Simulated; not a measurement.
# Layer-resolved density of states of Se/W(110)

The density of states of Se/W(110), projected onto the atoms of each layer (PBE, 6 × 6 k-points in the plane). Symbols along the top name the layers, the dashed line is the Fermi level. The brightest or darkest 1 % of values share one colour.

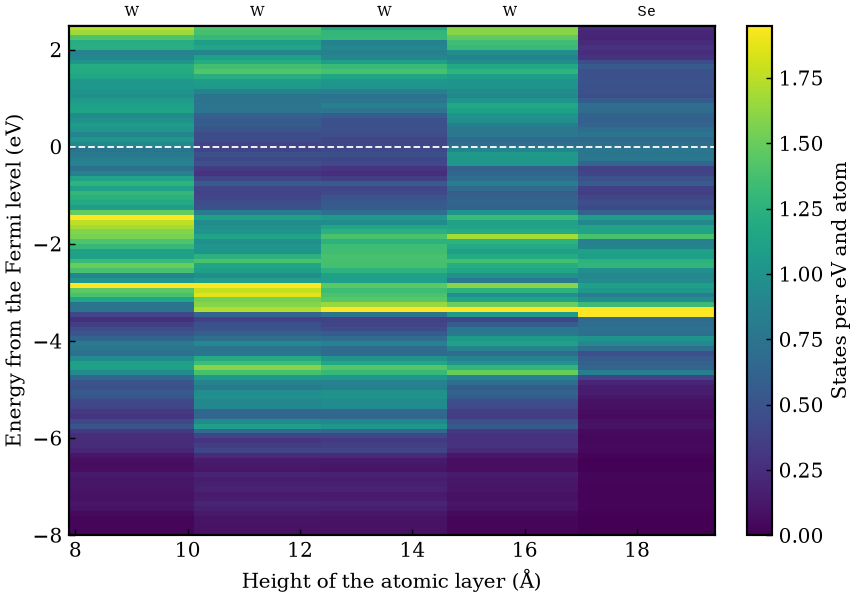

The filled Se states in this window gather around −3.1 eV: 42 % of them lie within 0.75 eV of it. Within 1 eV of the Fermi level the W layer at 9.0 Å has the most states, 0.99 per eV and atom, and the W layers at 11.2 and 13.5 Å the fewest, 0.48. There is one Se atom to 14.1 Å² of surface. Se sits on the upper face alone, on top of metal atoms; whether it would rather sit elsewhere isn't told here. The lower face is bare. Only some of the empty bands were computed, so the map stops below the last of them and may lack states near its top. Spin–orbit coupling is left out.

Run time: 5.3 min on 4 threads of Arm Neoverse V2, shared host (relaxation of atoms and DOS, PBE, W8Se, 18 atoms, k-mesh 6×6×1, cutoff 420 eV).
